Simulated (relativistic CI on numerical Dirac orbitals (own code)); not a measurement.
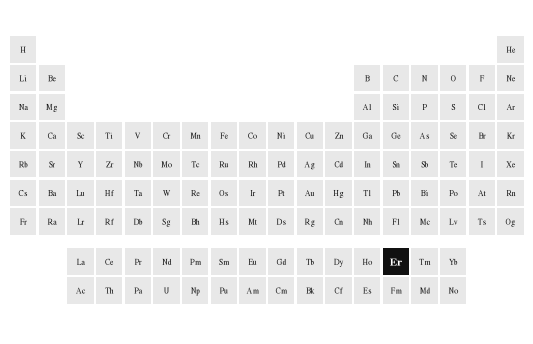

Figure 1. The place of erbium in the periodic table.

**Run report: Er²⁺, relativistic CI calculation**

Er²⁺. Level asked for: Dirac-Coulomb-Breit CI, KLI orbitals optimised for each configuration, model QED (radiative potential, 1s self-energy scaled to tabulated hydrogen-like ionisation energies), numerical settings as typed (relativistic CI on numerical Dirac orbitals, in-house).

The input:
```
atom Er  Z=68  charge=3  electrons=65
nucleus A=166  rms_radius_fm=5.2516
hamiltonian dirac-coulomb  breit=on  qed=on  c_scale=1
orbitals kli  potential=per-configuration
slater_scale 1
correlation none
mixing on
grid step=0.0125 r_max=86.5
scf mixing=0.4 start=green max_iterations=88 tolerance=2e-08 node_fill=0.05
configurations
  [Xe] 4f12
  [Xe] 4f11 6s
end
```

The run was one of a batch that the task file lists, launched with:
```bash
python <driver script> task.json out
```

The program writes its results to a structured record and prints no log; tables and figures of this report are taken from that record.

Outcome:

- outcome: refused by the program
- hardware: 1 CPU thread, shared host

Diagnosis:

One thing in this input was made wrong on purpose: charge. The program refused the input; the driver noted: configuration [Xe] 4f12 has 66 electrons, the ion has 65.
